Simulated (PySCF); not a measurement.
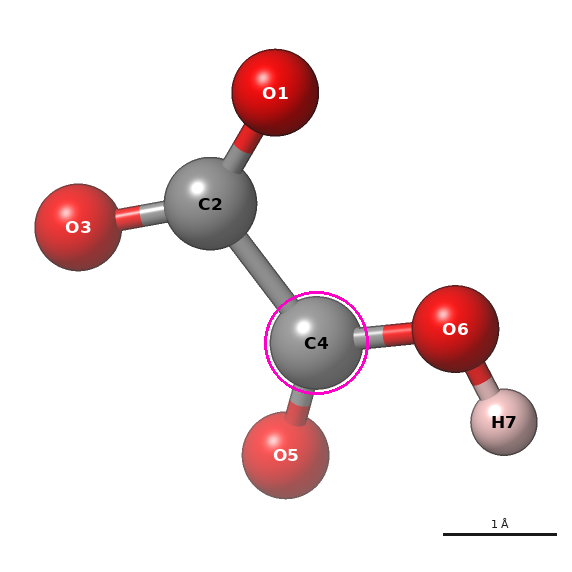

Orthographic view. Distant atoms are faded towards the background colour. Charge −1, singlet. The geometry was computed by an optimisation with PBE0-D3(BJ)/def2-SVP. No frequency run is at hand to confirm it as a minimum.

Question: Name the neighbours of the circled atom.

Answer: The circled atom is C4; it is bonded to C2, O5, O6.

Question: Which atom is farthest from the viewer?

Answer: O5, 0.8 Å behind the mean position.

Question: Which two atoms are farthest apart in space?

Answer: O3 and H7, 4.19 Å.

Run time: the PBE0-D3(BJ)/def2-SVP geometry optimisation behind this (7 atoms in its input) took 16 s of wall time on one thread of Arm Neoverse V2, with a peak memory of 0.37 GiB. The host was shared with other jobs.
